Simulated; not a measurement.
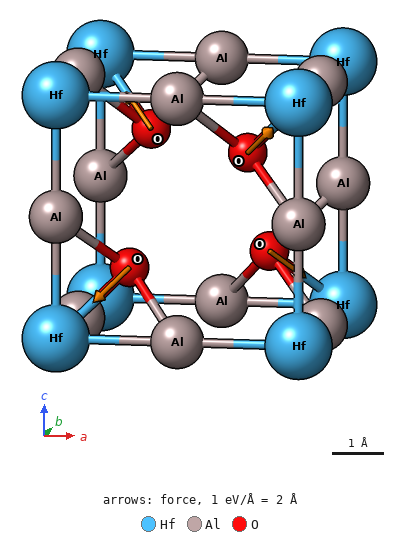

Starting geometry of a crystal of HfAl$_{3}$O$_{4}$ (a generated structure, set up in P-43m) (coarse preliminary run) with the computed forces as orange arrows. The picture is a ball-and-stick view of the cell of the calculation, seen slightly off an axis.

Theory: DFT PBE, scalar-relativistic, plane waves, PAW. (plane-wave cutoff 420 eV; k-point mesh 4 × 4 × 4; occupations gaussian; smearing width 0.1 eV; no spin polarisation; cell and atoms relaxed; force threshold 0.04 eV/Å; at most 70 steps)

**What follows when this structure is relaxed?**

It isn't relaxed: the largest force vector, on O atoms, is 0.55 eV/Å. The atoms end up moving mostly along the starting forces (cosine between the two patterns 1.00). The largest moves relative to the cell, 0.70 Å, are those of O atoms. Al and Hf stay in place. Cell: a = b = c 4.842 → 5.982 Å (+23.5 %). Volume +88.6 %. Some distances before and after: Al–Hf 2.421 → 2.991 Å, Al–O 2.115 → 2.453 Å, Hf–O 2.151 → 1.958 Å. The space group stays P-43m (No. 215). The energy falls by 4.953 eV per cell of the calculation in 10 accepted moves (14 points after the start). Largest force component: 0.32 eV/Å at the start, 0.0016 eV/Å at the end. Pressure: 13.29 GPa at the start and 0.25 GPa at the end. The line search rejected the trial step at point 4 of the run, counted from 0. The SCF was repeated 3 times at an unchanged geometry on a basis and grid sized afresh for the cell, which shifted the energy by 1.086 eV per cell of the calculation at most. Cost: 90 s on 1 thread of Arm Neoverse V2 (shared host), peak memory 0.4 GiB.
